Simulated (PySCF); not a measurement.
C₃H₇NSi, SMILES `C=NC1C[SiH2]1`.

Level of theory: B3LYP/6-31+G* (PySCF), at a geometry from GFN2-xTB. No frequency check shows the geometry to be a minimum.

Cartesian coordinates (Å):

```
C1      -2.4062    0.2858    0.0572
N2      -1.2683   -0.0037   -0.3999
C3      -0.2098   -0.3209    0.4321
C4       0.8855   -1.1960   -0.1891
Si5      1.4252    0.5872   -0.0143
H6      -3.1837    0.5652   -0.6365
H7      -2.6611    0.2782    1.1230
H8      -0.4438   -0.5023    1.4865
H9       1.2837   -1.9626    0.4606
H10      0.6373   -1.5795   -1.1685
H11      2.2790    0.9398    1.1076
H12      1.3964    1.4521   -1.1740
```

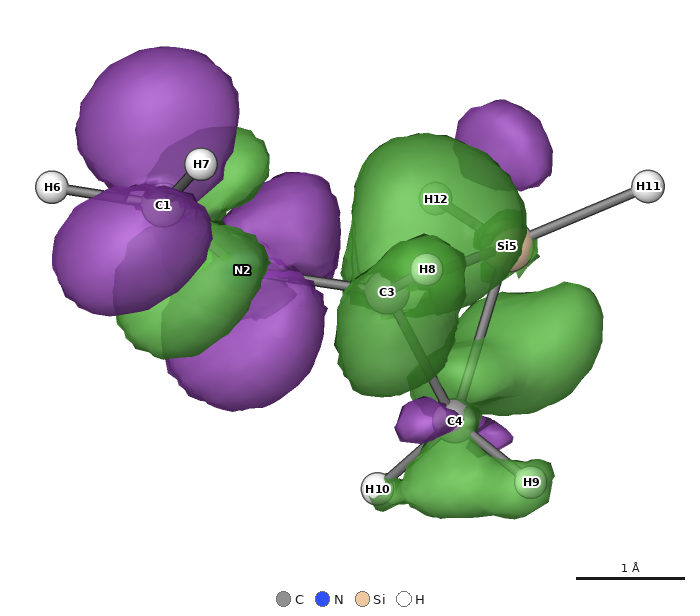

Unrelaxed difference density of T₁ less the ground state (TDA triplet states), ±0.015 e/Å³; purple: gain, green: loss.

Question: How does the charge move on excitation?

Answer: 0.48 e is displaced in all, of which about 0.2 e passes between atoms: C3 (0.13 e) and C4 (0.04 e) lose electrons and C1 (0.10 e) and N2 (0.07 e) gain them. The state: 3.70 eV (335 nm), spin-forbidden from the singlet ground state; the leading pair carries 98 %; hole on Si5 (23 %), C1 (22 %) and C3 (19 %), electron on C1 (32 %), N2 (24 %) and Si5 (21 %); their centroids lie 0.6 Å apart.

Time and hardware: the PySCF run behind this (12 atoms in its input) took 1.7 min (wall time) on one thread of Intel Xeon Platinum 8488C (Sapphire Rapids). The host was shared, so the time is rough.
